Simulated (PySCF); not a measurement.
# C₄H₉ClGe: NMR shifts, electronic excitations and K edges in gas and solvents

Aim: compute the NMR shifts, electronic excitations and K edges of C₄H₉ClGe (`C=[CH][Ge@H]([CH3])[CH2]Cl`), and see what a dielectric continuum does where one was used.

The runs use PySCF 2.14.0, with density-fitted response routines of our own; the level of theory stands in each step. All values are computed, except where a source is named. Atoms count from 0, in the outputs and in this text.

## Step 1: The molecule as given

15 atoms, charge 0, multiplicity 1; geometry from: GFN2-xTB. The atoms were then displaced at random by about 0.01 Å, so the start is not that level's minimum.

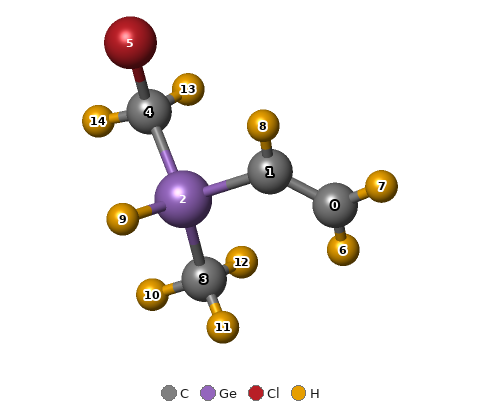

As it starts; carbon grey, germanium purple, chlorine red, hydrogen amber, atoms numbered.

## Step 2: Optimising the geometry at PBE0-D3(BJ)/def2-SVP

Job settings and geometry (Å):

```
{"job": {"xc": "PBE0", "basis": "def2-SVP", "d3": "d3bj", "grid": 1, "shake": 0.01, "kind": "geom"}, "charge": 0, "multiplicity": 1}
C      2.419720    -0.281730    -0.443950
C      1.478580     0.513460     0.109260
Ge    -0.417310     0.026530     0.331310
C     -0.803520    -1.733580    -0.441560
C     -1.511800     1.440740    -0.528310
Cl    -1.101620     2.995030     0.260590
H      2.167180    -1.243130    -0.816210
H      3.443400     0.057340    -0.567430
H      1.767570     1.505300     0.485950
H     -0.756240     0.072890     1.818730
H     -1.888170    -1.987180    -0.253950
H     -0.219570    -2.516640     0.008080
H     -0.692200    -1.719830    -1.520580
H     -1.319470     1.565780    -1.572190
H     -2.581890     1.287640    -0.382630
```

Started as:

```console
OMP_NUM_THREADS=1 python probes_run.py task.json out
```

This one command runs all jobs of the session in turn.

What it wrote:

```text
step   0  E = -2693.90192865  max force = 0.033739
step   1  E = -2693.90582722  max force = 0.006805
step   2  E = -2693.90605348  max force = 0.001060
step   3  E = -2693.90610358  max force = 0.002105
step   4  E = -2693.90613697  max force = 0.000988
step   5  E = -2693.90615055  max force = 0.000267
optimisation converged
```

Run time: 68 s. Hardware: 1 thread of Arm Neoverse V1, shared host; peak memory 0.6 GiB.

Step by step:

```tsv
step	energy from step 0 (eV)	largest force component (eV/Å)
0	0.0000	1.7349
1	-0.1061	0.3499
2	-0.1122	0.0545
3	-0.1136	0.1082
4	-0.1145	0.0508
5	-0.1149	0.0137
```

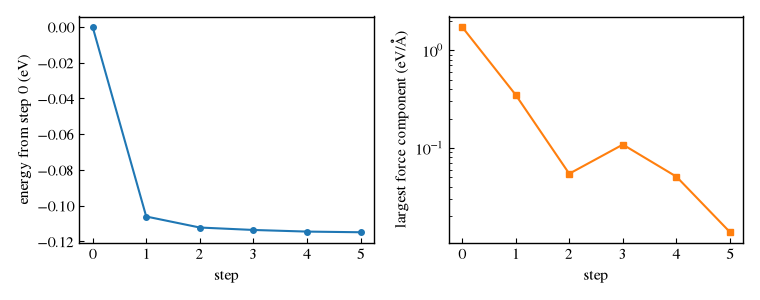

Energy and largest force along the relaxation.

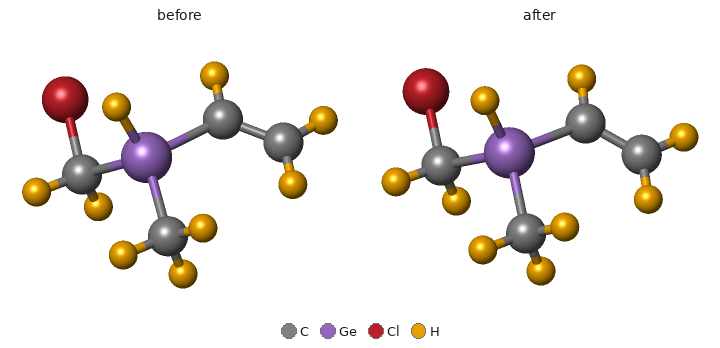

Before and after, at one scale.

Close pairs (by a distance rule), those that changed most:

```tsv
bond	before (Å)	after (Å)	change (Å)
C0–H6	1.061	1.096	+0.035
C1–Ge2	1.970	1.939	-0.031
C4–H13	1.069	1.099	+0.030
C3–H10	1.130	1.099	-0.030
C3–H11	1.075	1.100	+0.025
Ge2–H9	1.526	1.542	+0.016
C3–H12	1.085	1.100	+0.015
C0–C1	1.351	1.336	-0.015
```

The next job starts from the end point, and lists it.

```tsv
at the end point	value
point group (found at 0.08 Å tolerance)	C1
rotational constants (GHz, main isotopes)	2.871, 1.214, 0.939
dipole moment (D)	2.24
```

## Step 3: Shielding tensors: PBE0/pcSseg-1 in acetone

Job settings and geometry (Å):

```
{"job": {"kind": "nmr", "xc": "PBE0", "basis": "pcSseg-1", "solvent": "acetone", "pop": true}, "charge": 0, "multiplicity": 1}
C      2.301210    -0.289662    -0.715555
C      1.489561     0.485700     0.008806
Ge    -0.350706     0.029101     0.413002
C     -0.831297    -1.682780    -0.393755
C     -1.491487     1.459842    -0.321169
Cl    -1.049688     3.028086     0.423472
H      1.975459    -1.254252    -1.121922
H      3.335121    -0.000724    -0.937543
H      1.868816     1.441242     0.391371
H     -0.579384     0.009182     1.938291
H     -1.874758    -1.939300    -0.160955
H     -0.184479    -2.484045    -0.007020
H     -0.716746    -1.641073    -1.487185
H     -1.349479     1.554890    -1.406909
H     -2.557134     1.280622    -0.121434
```

With the program's defaults for keys left out, this is: GIAO PBE0/pcSseg-1 NMR shielding, non-relativistic, IEF-PCM acetone.

What it wrote:

```text
coarse grid: 56704 points
cycle   1  E = -2694.0842775733  dE = -3.916e-01  |g| = 9.134e-01  |ddm| = 3.480e+00
cycle   2  E = -2694.0618840006  dE =  2.239e-02  |g| = 9.321e-01  |ddm| = 9.593e-01
cycle   3  E = -2694.1602829061  dE = -9.840e-02  |g| = 7.873e-02  |ddm| = 5.866e-01
cycle   4  E = -2694.1611608830  dE = -8.780e-04  |g| = 2.134e-02  |ddm| = 7.472e-02
cycle   5  E = -2694.1612701399  dE = -1.093e-04  |g| = 5.481e-03  |ddm| = 2.190e-02
cycle   6  E = -2694.1612771526  dE = -7.013e-06  |g| = 1.607e-03  |ddm| = 5.828e-03
final grid: 117968 points
cycle   7  E = -2694.1613138986  dE =  2.935e-07  |g| = 1.950e-03  |ddm| = 3.318e-03
cycle   8  E = -2694.1613130249  dE =  8.737e-07  |g| = 2.692e-03  |ddm| = 3.579e-03
cycle   9  E = -2694.1613147563  dE = -1.731e-06  |g| = 2.187e-04  |ddm| = 2.068e-03
cycle  10  E = -2694.1613147670  dE = -1.070e-08  |g| = 4.431e-05  |ddm| = 2.017e-04
cycle  11  E = -2694.1613147675  dE = -4.579e-10  |g| = 5.761e-06  |ddm| = 3.311e-05
converged SCF energy = -2694.1613147675

GIAO shielding tensors (ppm)
atom      isotropic    diamagn.    paramagn.     s11        s22        s33       span
  0 C       41.456     255.287    -213.831    -84.950     44.948    164.371    249.321
  1 C       41.239     260.037    -218.798    -79.577     26.071    177.225    256.801
  2 Ge    1397.859    2755.291   -1357.432   1333.173   1386.006   1474.398    141.225
  3 C      192.972     252.604     -59.632    188.721    193.237    196.957      8.236
  4 C      148.328     251.509    -103.181    121.113    136.985    186.886     65.774
  5 Cl     940.746    1146.384    -205.639    840.963    875.890   1105.384    264.420
  6 H       25.065      31.973      -6.908     21.494     23.024     30.677      9.183
  7 H       24.673      28.061      -3.388     21.579     23.571     28.871      7.292
  8 H       24.382      30.881      -6.499     21.926     22.515     28.704      6.778
  9 H       26.953      29.098      -2.145     20.891     22.384     37.585     16.694
 10 H       30.881      29.389       1.492     25.316     28.167     39.161     13.845
 11 H       30.811      30.142       0.669     25.543     27.475     39.414     13.871
 12 H       30.897      30.853       0.044     25.990     28.003     38.697     12.707
 13 H       28.198      29.909      -1.711     22.088     28.413     34.094     12.006
 14 H       27.988      29.284      -1.296     21.254     28.218     34.493     13.239
```

Wall time 25 s (1 thread of Arm Neoverse V1, shared host); peak memory 0.99 GiB.

The references, computed at this level on geometries of the same kind, shield at (ppm): ¹H TMS 31.24, ¹³C TMS 185.4, ⁷³Ge GeMe4 1329. Their shielding less the atom's gives the shift. The references are single molecules in the same continuum. Atoms listed in one row are averaged.

```tsv
atoms	environment	σ (ppm)	δ (ppm)
C1	alkene CH	41.2	144.2
C0	terminal =CH2 carbon	41.5	144.0
C4	sp3 CH2 bonded to Cl and Ge	148.3	37.1
C3	methyl carbon bonded to Ge	193.0	-7.5
H8	hydrogen on an alkene CH	24.38	6.86
H7	hydrogen on a terminal =CH2 carbon	24.67	6.57
H6	hydrogen on a terminal =CH2 carbon	25.07	6.18
H9	hydrogen on a germanium bonded to 3 C	26.95	4.29
H14	hydrogen on an sp3 CH2 bonded to Cl and Ge	27.99	3.25
H13	hydrogen on an sp3 CH2 bonded to Cl and Ge	28.20	3.04
H10, H11, H12	hydrogen on a methyl carbon bonded to Ge	30.86	0.38
Ge2	germanium bonded to 3 C, H	1398	-69
Cl5	chlorine bonded to C	941	–
```

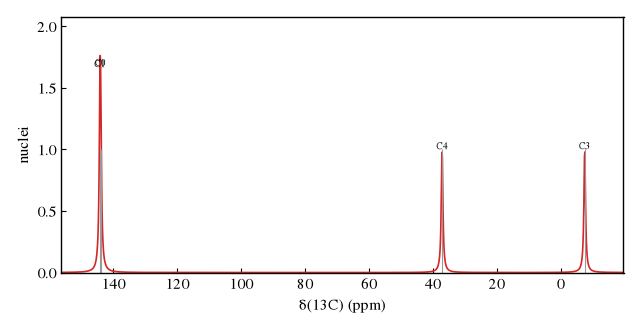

¹³C lines at the computed shifts, without couplings. Lines are broadened to a width of 0.61 ppm (Lorentzian).

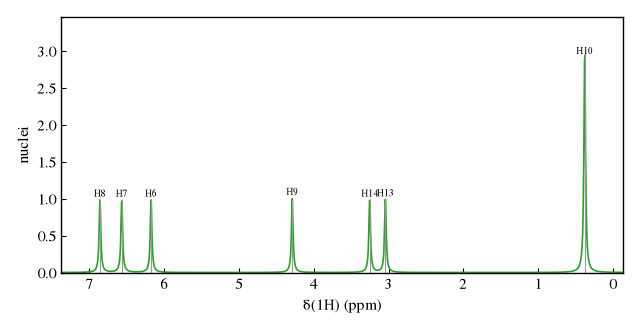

¹H lines at the computed shifts, without couplings. Lines are broadened to a width of 0.03 ppm (Lorentzian).

The run also stored atomic charges by several schemes (e):

```tsv
atoms	Mulliken	IAO	Hirshfeld	ESP fit
C0	-0.17	-0.28	-0.09	-0.29
C1	-0.52	-0.40	-0.14	-0.43
Ge2	0.68	0.82	0.37	0.79
C3	-0.58	-0.68	-0.20	-0.69
C4	-0.46	-0.50	-0.12	-0.48
Cl5	-0.20	-0.13	-0.11	-0.19
```

Hirshfeld charges:

C0 -0.09; C1 -0.14; Ge2 0.37; C3 -0.20; C4 -0.12; Cl5 -0.11; H6 0.05; H7 0.05; H8 0.04; H9 -0.08; H10 0.05; H11 0.05; H12 0.05; H13 0.05; H14 0.05

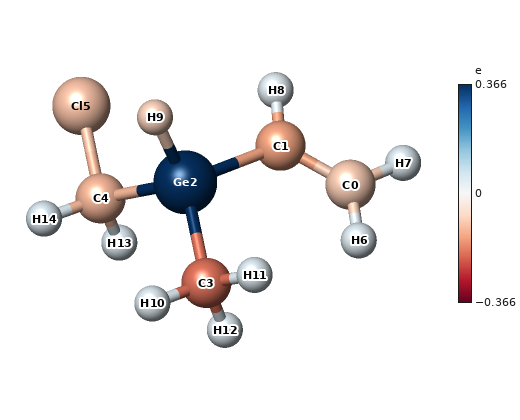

Hirshfeld charges, as colours on the atoms.

Mayer bond orders: C0–C1 1.95, C1–Ge2 0.89, Ge2–C3 1.03, Ge2–C4 0.87, C4–Cl5 0.92.

## Step 4: NMR shieldings: PBE0/pcSseg-1 in water

Same as in step 3 but for these lines:

```diff
@@ -1,2 +1,2 @@
-{"job": {"kind": "nmr", "xc": "PBE0", "basis": "pcSseg-1", "solvent": "acetone", "pop": true}, "charge": 0, "multiplicity": 1}
+{"job": {"kind": "nmr", "xc": "PBE0", "basis": "pcSseg-1", "solvent": "water", "pop": false}, "charge": 0, "multiplicity": 1}
 C      2.301210    -0.289662    -0.715555
```

Level: GIAO PBE0/pcSseg-1 NMR shielding, non-relativistic, IEF-PCM water.

What it wrote:

```text
coarse grid: 56704 points
cycle   1  E = -2694.0847140141  dE = -3.920e-01  |g| = 9.133e-01  |ddm| = 3.480e+00
cycle   2  E = -2694.0624625995  dE =  2.225e-02  |g| = 9.316e-01  |ddm| = 9.583e-01
cycle   3  E = -2694.1606508240  dE = -9.819e-02  |g| = 7.853e-02  |ddm| = 5.852e-01
cycle   4  E = -2694.1615214496  dE = -8.706e-04  |g| = 2.101e-02  |ddm| = 7.407e-02
cycle   5  E = -2694.1616270743  dE = -1.056e-04  |g| = 5.407e-03  |ddm| = 2.160e-02
cycle   6  E = -2694.1616338923  dE = -6.818e-06  |g| = 1.603e-03  |ddm| = 5.743e-03
final grid: 117968 points
cycle   7  E = -2694.1616706537  dE =  2.831e-07  |g| = 1.938e-03  |ddm| = 3.310e-03
cycle   8  E = -2694.1616698187  dE =  8.350e-07  |g| = 2.656e-03  |ddm| = 3.541e-03
cycle   9  E = -2694.1616714994  dE = -1.681e-06  |g| = 2.085e-04  |ddm| = 2.039e-03
cycle  10  E = -2694.1616715091  dE = -9.701e-09  |g| = 4.283e-05  |ddm| = 1.932e-04
cycle  11  E = -2694.1616715095  dE = -4.165e-10  |g| = 5.764e-06  |ddm| = 3.179e-05
converged SCF energy = -2694.1616715095

GIAO shielding tensors (ppm)
atom      isotropic    diamagn.    paramagn.     s11        s22        s33       span
  0 C       41.273     255.286    -214.013    -85.158     44.495    164.482    249.640
  1 C       41.322     260.074    -218.752    -79.484     26.198    177.254    256.737
  2 Ge    1397.572    2755.286   -1357.714   1332.646   1385.432   1474.638    141.993
  3 C      192.988     252.611     -59.623    188.720    193.285    196.960      8.241
  4 C      148.259     251.543    -103.284    120.944    136.860    186.974     66.030
  5 Cl     941.856    1146.408    -204.552    842.524    877.346   1105.697    263.172
  6 H       25.044      31.946      -6.901     21.476     23.001     30.657      9.181
  7 H       24.660      28.054      -3.394     21.564     23.563     28.853      7.290
  8 H       24.386      30.893      -6.507     21.929     22.521     28.707      6.777
  9 H       26.964      29.115      -2.151     20.905     22.397     37.590     16.686
 10 H       30.872      29.376       1.496     25.299     28.157     39.159     13.859
 11 H       30.807      30.134       0.673     25.536     27.471     39.415     13.878
 12 H       30.882      30.839       0.043     25.968     27.988     38.691     12.723
 13 H       28.177      29.898      -1.721     22.063     28.388     34.080     12.017
 14 H       27.964      29.268      -1.305     21.227     28.189     34.475     13.248
```

Wall time 23 s (1 thread of Arm Neoverse V1, shared host); peak memory 0.93 GiB.

This run: δ C0 144.2, C1 144.2, C4 37.2, C3 -7.5, H8 6.85, H7 6.58 ppm.

## Step 5: TDDFT and polarisability: CAM-B3LYP/def2-SVPD

Same as in step 4 but for these lines:

```diff
@@ -1,2 +1,2 @@
-{"job": {"kind": "nmr", "xc": "PBE0", "basis": "pcSseg-1", "solvent": "water", "pop": false}, "charge": 0, "multiplicity": 1}
+{"job": {"kind": "uv", "xc": "CAM-B3LYP", "basis": "def2-SVPD", "dynamic": true, "nstates": 6, "ntriplets": 0}, "charge": 0, "multiplicity": 1}
 C      2.301210    -0.289662    -0.715555
```

Level: TDDFT CAM-B3LYP/def2-SVPD, vertical, gas phase, core orbitals frozen in the response.

What it wrote:

```text
coarse grid: 56704 points
cycle   1  E = -2694.5035287773  dE = -2.784e-01  |g| = 4.992e-01  |ddm| = 5.145e+00
cycle   2  E = -2694.5136882651  dE = -1.016e-02  |g| = 4.916e-01  |ddm| = 1.279e+00
cycle   3  E = -2694.5507829357  dE = -3.709e-02  |g| = 3.387e-02  |ddm| = 6.959e-01
cycle   4  E = -2694.5510187925  dE = -2.359e-04  |g| = 1.924e-02  |ddm| = 8.935e-02
cycle   5  E = -2694.5511124762  dE = -9.368e-05  |g| = 4.696e-03  |ddm| = 3.235e-02
cycle   6  E = -2694.5511182339  dE = -5.758e-06  |g| = 1.078e-03  |ddm| = 8.757e-03
final grid: 117968 points
cycle   7  E = -2694.5511042092  dE = -1.234e-07  |g| = 9.949e-04  |ddm| = 4.321e-03
cycle   8  E = -2694.5511041619  dE =  4.732e-08  |g| = 1.100e-03  |ddm| = 2.753e-03
cycle   9  E = -2694.5511044349  dE = -2.729e-07  |g| = 7.512e-05  |ddm| = 1.400e-03
cycle  10  E = -2694.5511044363  dE = -1.470e-09  |g| = 1.908e-05  |ddm| = 1.285e-04
cycle  11  E = -2694.5511044365  dE = -1.833e-10  |g| = 1.225e-05  |ddm| = 5.913e-05
converged SCF energy = -2694.5511044365

Static polarisability (au): isotropic 93.348, principal 75.827 93.533 110.685

Singlet excitations
state   eV       nm        f      main configurations
  1   6.5901    188.1   0.01999   H-3->L 0.31, H->L 0.19, H-2->L 0.17
  2   6.6440    186.6   0.02585   H->L+1 0.29, H->L+2 0.17, H->L 0.09
  3   7.0521    175.8   0.21539   H->L 0.63, H->L+1 0.14
  4   7.2187    171.8   0.00692   H-2->L+2 0.26, H-2->L+1 0.25, H-2->L 0.10
  5   7.4259    167.0   0.20774   H-1->L 0.65
  6   7.4784    165.8   0.01303   H->L+1 0.30, H->L+2 0.25, H-1->L+1 0.16
```

Run time: 62 s. Hardware: 1 thread of Arm Neoverse V1, shared host; peak memory 1.1 GiB.

The orbitals next to the gap, with their largest atomic shares:

```tsv
orbital	eV	atoms
HOMO−3	-10.03	Cl5 25 %, C1 20 %, Ge2 14 %
HOMO−2	-9.81	Cl5 54 %, C4 11 %, C1 9 %
HOMO−1	-9.49	C1 26 %, C0 24 %, Cl5 22 %
HOMO	-8.99	Cl5 31 %, C4 18 %, C0 14 %
LUMO	0.67	C0 27 %, C1 23 %, Ge2 12 %
LUMO+1	0.97	Ge2 14 %, C3 13 %, Cl5 12 %
LUMO+2	1.45	Cl5 41 %, Ge2 16 %, C4 10 %
```

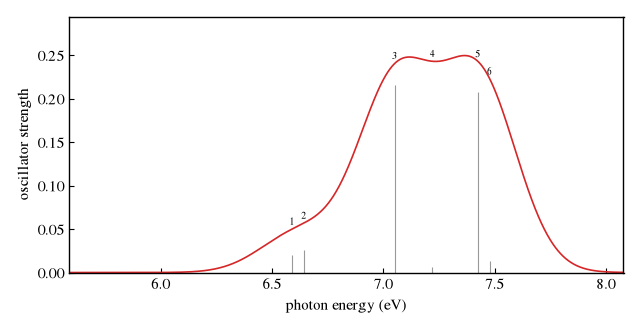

Absorption spectrum from the 6 singlet states computed; above the last one it falls off for lack of states. Lines are broadened to a width of 0.40 eV (Gaussian).

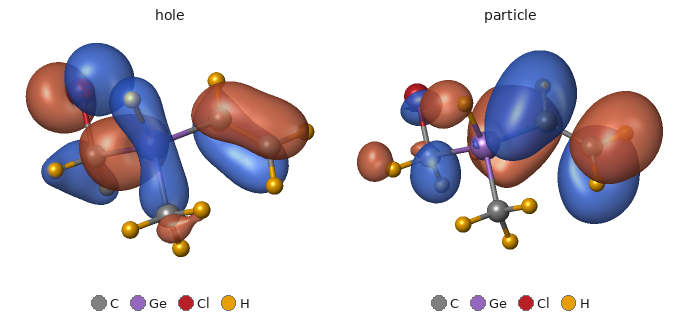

Leading natural transition orbitals of singlet state 3: the electron leaves the hole (left) for the particle orbital (right).

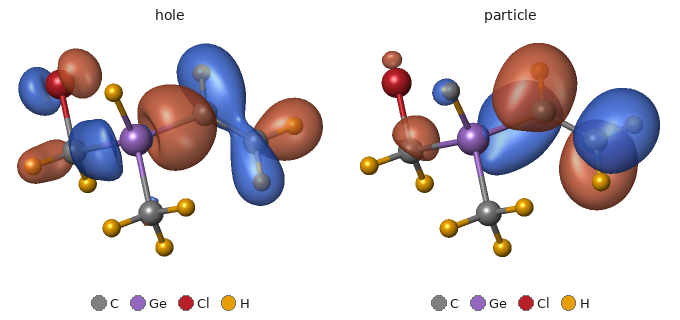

Leading natural transition orbitals of singlet state 1: the electron leaves the hole (left) for the particle orbital (right).

Ground-state properties from the same run:

```tsv
property	computed
dipole moment (D)	2.39
polarisability (Å³)	13.83
HOMO–LUMO gap (eV)	9.66
−ε(HOMO) (eV)	8.99
C6 with itself (au)	3311
```

The fields below are evaluated on a grid from the run's orbitals.

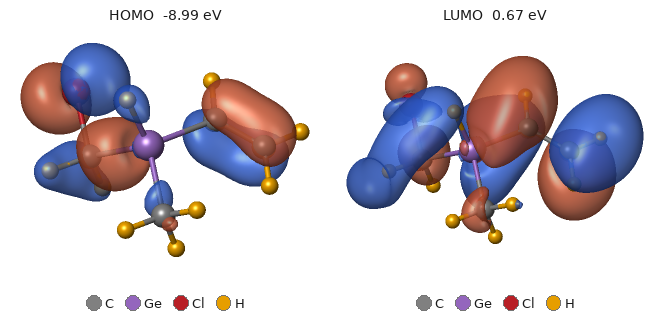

Frontier orbitals at CAM-B3LYP/def2-SVPD; each surface holds 70 % of the orbital's density, blue and red mark the sign.

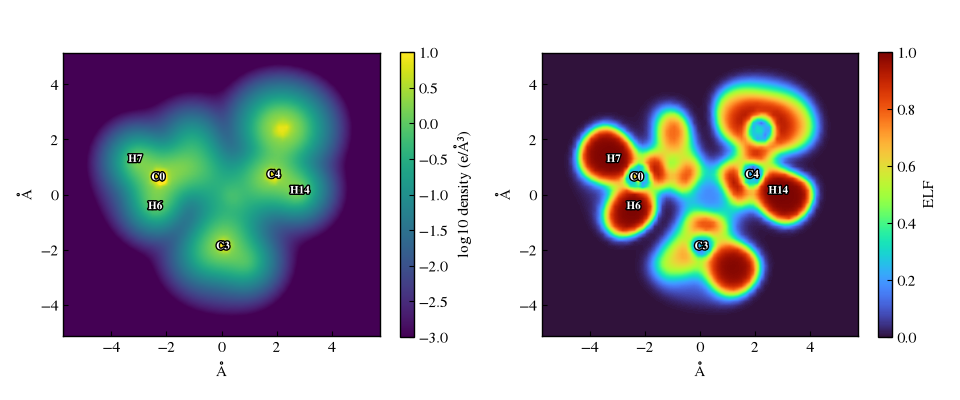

Density (left) and ELF (right) in a plane through or near 6 of the atoms.

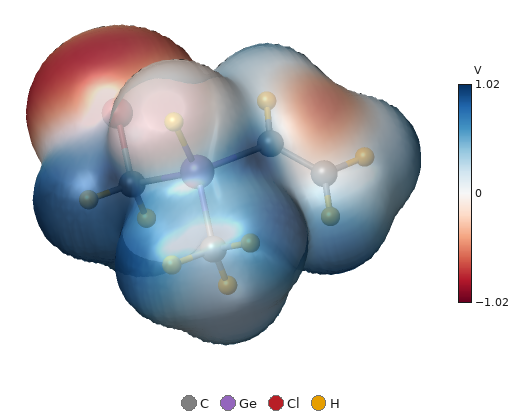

The potential that a unit positive charge feels on the 0.002 e/bohr³ surface, from -0.77 V near Cl5 to 1.02 V near H14.

## Step 6: Excited states and response: CAM-B3LYP/def2-SVPD in acetone

Same as in step 5 but for these lines:

```diff
@@ -1,2 +1,2 @@
-{"job": {"kind": "uv", "xc": "CAM-B3LYP", "basis": "def2-SVPD", "dynamic": true, "nstates": 6, "ntriplets": 0}, "charge": 0, "multiplicity": 1}
+{"job": {"kind": "uv", "xc": "CAM-B3LYP", "basis": "def2-SVPD", "solvent": "acetone", "nstates": 6, "ntriplets": 0}, "charge": 0, "multiplicity": 1}
 C      2.301210    -0.289662    -0.715555
```

Level: TDDFT CAM-B3LYP/def2-SVPD, vertical, IEF-PCM acetone (non-equilibrium linear response), core orbitals frozen in the response.

What it wrote:

```text
coarse grid: 56704 points
cycle   1  E = -2694.5116236517  dE = -2.859e-01  |g| = 4.930e-01  |ddm| = 5.140e+00
cycle   2  E = -2694.5227396370  dE = -1.112e-02  |g| = 4.785e-01  |ddm| = 1.236e+00
cycle   3  E = -2694.5563424015  dE = -3.360e-02  |g| = 2.985e-02  |ddm| = 6.694e-01
cycle   4  E = -2694.5565404939  dE = -1.981e-04  |g| = 1.427e-02  |ddm| = 7.823e-02
cycle   5  E = -2694.5565930153  dE = -5.252e-05  |g| = 3.608e-03  |ddm| = 2.756e-02
cycle   6  E = -2694.5565965683  dE = -3.553e-06  |g| = 1.052e-03  |ddm| = 7.105e-03
final grid: 117968 points
cycle   7  E = -2694.5565828727  dE = -9.258e-08  |g| = 1.001e-03  |ddm| = 4.302e-03
cycle   8  E = -2694.5565828348  dE =  3.790e-08  |g| = 1.094e-03  |ddm| = 2.650e-03
cycle   9  E = -2694.5565831101  dE = -2.753e-07  |g| = 3.977e-05  |ddm| = 1.335e-03
cycle  10  E = -2694.5565831107  dE = -5.602e-10  |g| = 1.533e-05  |ddm| = 9.642e-05
converged SCF energy = -2694.5565831107

Static polarisability (au): isotropic 126.131, principal 106.116 124.612 147.664

Singlet excitations
state   eV       nm        f      main configurations
  1   6.5336    189.8   0.00752   H-2->L 0.64, H-1->L 0.09
  2   6.6966    185.1   0.06398   H->L+1 0.45, H-1->L+1 0.16, H->L 0.11
  3   6.9872    177.4   0.38354   H->L 0.74, H->L+1 0.10
  4   7.3486    168.7   0.00954   H-3->L+1 0.48, H-2->L+1 0.12, H-3->L+2 0.10
  5   7.3931    167.7   0.14262   H-1->L 0.63, H->L+2 0.11, H-2->L 0.09
  6   7.5495    164.2   0.01656   H->L+2 0.43, H->L+1 0.13, H->L+3 0.08
```

It took 44 s on 1 thread of Arm Neoverse V1, shared host; peak memory 1.1 GiB.

Key values: HOMO -8.95 eV, LUMO 0.81 eV; lowest singlet 6.53 eV.

(Part 1 of 2 ends here.)
